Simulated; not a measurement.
System: C₁₇H₂₈O (C19H28 ring rod).

```xyz
46

C    -2.4846   -0.3922   -3.1808
C    -0.1347    0.2298   -3.8011
C    -0.6939   -2.1207   -3.1239
O    -1.6532   -1.2537   -1.0580
C     0.6641   -0.6535   -1.5514
C     0.4127    0.8251    4.2845
C     2.5621   -0.6207    4.0246
C    -1.1162    1.0658   -1.6056
C     0.6038    1.1278    0.3211
C     0.8618    1.4238    1.8108
C    -1.2010   -0.8779   -3.8787
C    -2.1518   -0.0759   -1.7161
C    -0.0620    0.7218    2.8196
C     0.1628    0.5851   -2.3336
C    -0.4382   -1.7307   -1.6612
C     0.9851   -0.3110   -0.0703
C     1.2597   -0.3577    4.7856
C    -0.8369    1.4327   -0.1214
H    -2.8904    0.5133   -3.6804
H    -3.2705   -1.1753   -3.2191
H    -0.4850    1.1352   -4.3430
H     0.7995   -0.1037   -4.3033
H    -1.4471   -2.9352   -3.1617
H     0.2414   -2.5089   -3.5807
H     2.3757   -0.8991    2.9665
H     1.5741   -1.0517   -2.0499
H    -0.4709    0.9124    4.9518
H     0.9804    1.7741    4.4221
H     3.1332   -1.4540    4.4844
H     3.2214    0.2733    4.0235
H    -1.5277    1.9482   -2.1414
H     1.2784    1.8109   -0.2421
H     0.7858    2.5219    1.9768
H     1.9193    1.1661    2.0326
H    -1.4122   -1.1316   -4.9391
H    -3.0710    0.1958   -1.1549
H    -0.1824   -0.3521    2.5520
H    -1.0797    1.1574    2.7332
H     0.9332    1.3836   -2.3075
H    -0.1533   -2.6216   -1.0619
H     0.4351   -1.0175    0.5875
H     2.0649   -0.4670    0.1356
H     0.6329   -1.2776    4.7573
H     1.4948   -0.1910    5.8600
H    -1.5330    0.8545    0.5216
H    -1.0569    2.5055    0.0611
```

Geometry: PBE-D4/def2-SVP.

Computed with RKS PBE0-D4/def2-TZVP.

> What can the converged electron density and electron localisation function tell about the bonding?

C–C (1.54 Å): ρ at the midpoint is about 1.6 e/Å³; the ELF peaks at about 0.95 between the atoms; a covalent bond.
C–H (1.11 Å): ρ is about 1.9 e/Å³ halfway; the ELF climbs to about 1 towards the hydrogen, as it does in any bond to H; a covalent bond by its length.

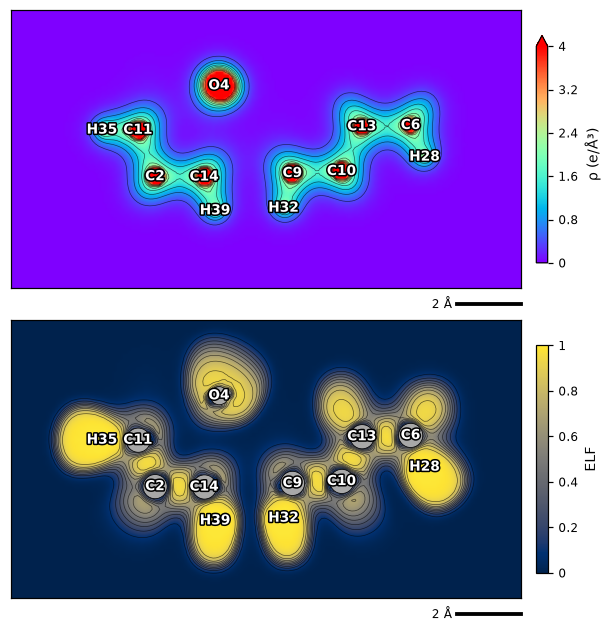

Computed electron density and electron localisation function on the plane of atoms C2, C14 and H39, in this order. Grey discs cover the atomic cores in the ELF map. 

Run time: the PBE0-D4/def2-TZVP single point behind this (46 atoms in its input) took 3.1 s (wall time) on one NVIDIA H100 GPU, with 2 threads of AMD EPYC 7R13. Command: `dft run in.yaml --threads 2 --pin off --events-out ev --progress --plain --max-ram 22528MiB --backend cuda --devices 0, --max-vram 18GiB`. The host and GPU were shared, and the program was a development build.
